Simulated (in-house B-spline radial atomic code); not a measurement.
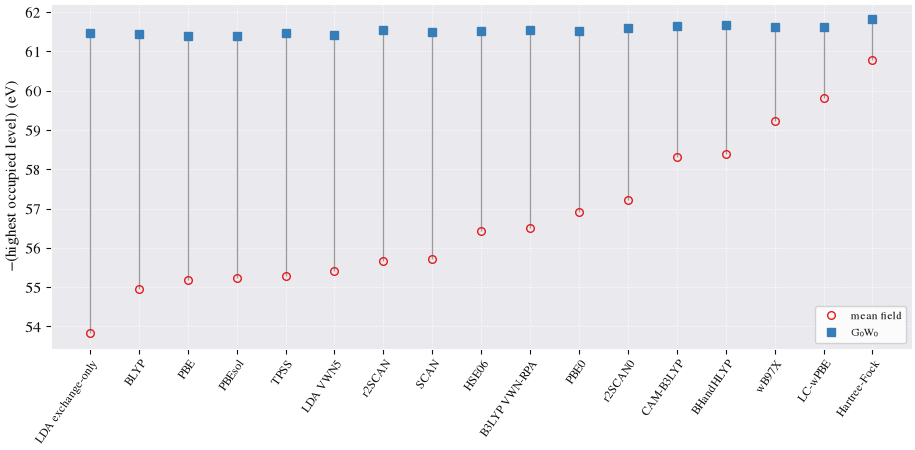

Binding energy of the highest level (6p) of an atom or ion with the configuration [Xe] 4f¹⁴ 5d¹⁰ 6s² 6p⁶, on 17 mean-field starts and after G₀W₀. All-electron spherical atom, scalar X2C, no spin-orbit coupling, Breit or QED terms; computed with a B-spline radial code.

Which atom or ion is it?

Answer. Th V (Th⁴⁺). The mean-field values spread from 53.83 eV (LDA exchange-only) to 60.79 eV (Hartree-Fock); after G₀W₀ they lie between 61.39 eV (PBEsol) and 61.81 eV (Hartree-Fock), so the spread shrinks from 6.95 to 0.42 eV.

Note: relativistic terms absent here (spin-orbit coupling, Breit, QED) can be large for so heavy or highly charged an atom or ion.

Run times: 13 timed runs behind this took 7.8 to 11 s of wall time each (median 10 s), on one thread (processor not recorded).
